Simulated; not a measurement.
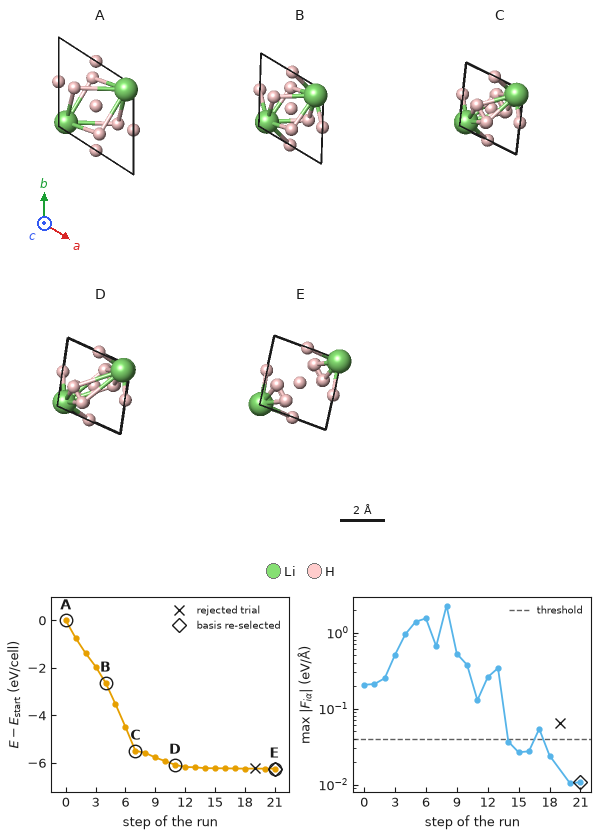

Frames of a relaxation of a crystal of Li2H7 (a generated structure, set up in C2/m) (coarse preliminary run), marked on the history of the run. A ball-and-stick model of the cell of the calculation, seen along the c axis.

All numbers below come from DFT PBE, scalar-relativistic, plane waves, PAW.

The input:
```yaml
crystal:
  lattice:
    - [2.05500986, -3.62459345, 0.0]
    - [2.05500986, 3.62459345, 0.0]
    - [-1.52334137, 0.0, 5.29905459]
  atoms:
    - { symbol: Li, position: [0.89964999, 0.89964999, 0.23185801] }
    - { symbol: Li, position: [0.10035001, 0.10035001, 0.76814199] }
    - { symbol: H, position: [0.5, 0.0, 0.5] }
    - { symbol: H, position: [0.0, 0.5, 0.5] }
    - { symbol: H, position: [0.4551, 0.79115304, 0.84506399] }
    - { symbol: H, position: [0.79115304, 0.4551, 0.84506399] }
    - { symbol: H, position: [0.5449, 0.20884696, 0.15493601] }
    - { symbol: H, position: [0.20884696, 0.5449, 0.15493601] }
    - { symbol: H, position: [0.5, 0.5, 0.5] }
basis:
  ecutwfc: 420
kpoints:
  mp_grid: { grid: [6, 6, 4] }
hamiltonian:
  xc: pbe
scf:
  occupations: { method: gaussian, width: 0.1 }
  lower_state_search: "off"
output:
  forces: true
  stress: true
  eigenvalues: true
relax:
  adjacent_minimum: "off"
  f_tol: 0.04
  max_steps: 70
  cell: { stress_tol: 0.4 }
```

Launched with:
```bash
dft run input.yaml --threads 1 --pin off --max-ram 2560MiB --backend cpu --events-out ev --progress --plain --runs-dir out
```

What happens along the run?

Answer. The largest moves relative to the cell, 0.77 Å, are those of H5, H6, H7 and H8. H7 goes along [−2 0 −1]. Largest moves by element: H 0.77 Å, Li 0.40 Å. The volume changes by −24.6 %, with a = b 4.167 → 3.335 Å (−20.0 %), c 5.514 → 5.549 Å (+0.6 %), α 97.8° → 99.1°, β 97.8° → 99.1°, γ 120.9° → 96.4°. Some distances before and after: H5–H6 2.436 → 0.830 Å, Li1–H7 2.403 → 3.117 Å, Li1–H3 2.523 → 1.930 Å, Li1–Li2 2.842 → 2.277 Å. New near contacts form: Li1–H3 (2.52 → 1.93 Å), Li1–H4 (2.52 → 1.93 Å), Li2–H3 (2.52 → 1.93 Å), Li2–H4 (2.52 → 1.93 Å). The space group stays C2/m (No. 12). Over 19 accepted moves (21 points after the start) the energy falls by 6.238 eV per cell of the calculation. Largest force component: 0.21 eV/Å at the start, 0.011 eV/Å at the end. Pressure: −12.12 GPa at the start and −0.03 GPa at the end. The line search rejected the trial step at point 19 of the run, counted from 0. At 1 point the geometry stayed and the basis and grid were re-selected for the new cell (energy shift of 0.2 meV per cell of the calculation at most each time). Energy changes below include the shifts from bases selected anew. From step 0 to 4: H atoms move most (0.15 Å), volume −34.2 %, energy −2.620 eV per cell of the calculation. From step 4 to 7: H atoms move most (0.28 Å), volume −13.2 %, energy −2.866 eV per cell of the calculation. From step 7 to 11: Li atoms move most (0.31 Å), volume +20.0 %, energy −0.592 eV per cell of the calculation. From step 11 to 21: Li atoms move most (0.29 Å), volume +10.0 %, energy −0.161 eV per cell of the calculation.

```tsv
step	E − E(0), meV/atom	largest force component, eV/Å	pressure, GPa	volume, Å³/atom	note
0	0.00	0.2057	-12.12	8.771	
1	-82.70	0.2104	-11.72	7.763	
2	-153.61	0.2507	-10.46	6.901	
3	-215.42	0.5103	-8.34	6.233	
4	-291.06	0.9503	-5.94	5.775	
5	-391.19	1.3903	-3.28	5.424	
6	-497.61	1.5397	0.17	5.126	
7	-609.51	0.6620	5.94	5.014	
8	-619.42	2.2650	6.90	5.539	
9	-641.05	0.5277	-3.02	6.384	
10	-658.00	0.3754	0.34	5.930	
11	-675.28	0.1287	1.99	6.018	
12	-685.28	0.2595	2.01	6.173	
13	-686.89	0.3412	-0.10	6.592	
14	-690.90	0.0367	-0.39	6.708	
15	-691.38	0.0266	-0.13	6.606	
16	-691.71	0.0274	0.03	6.572	
17	-692.53	0.0541	0.42	6.442	
18	-693.05	0.0241	0.16	6.553	
19	-692.49	0.0651	0.31	6.596	rejected
20	-693.09	0.0103	-0.05	6.617	
21	-693.12	0.0108	-0.03	6.617	same geometry, new basis
```

Run time: the PBE cell relaxation behind this (9 atoms in its input) took 74 s (wall time) on one thread of Intel Xeon at 2.7 GHz, with a peak memory of 0.38 GiB. The host was shared, so the time is rough. The program was a development build.
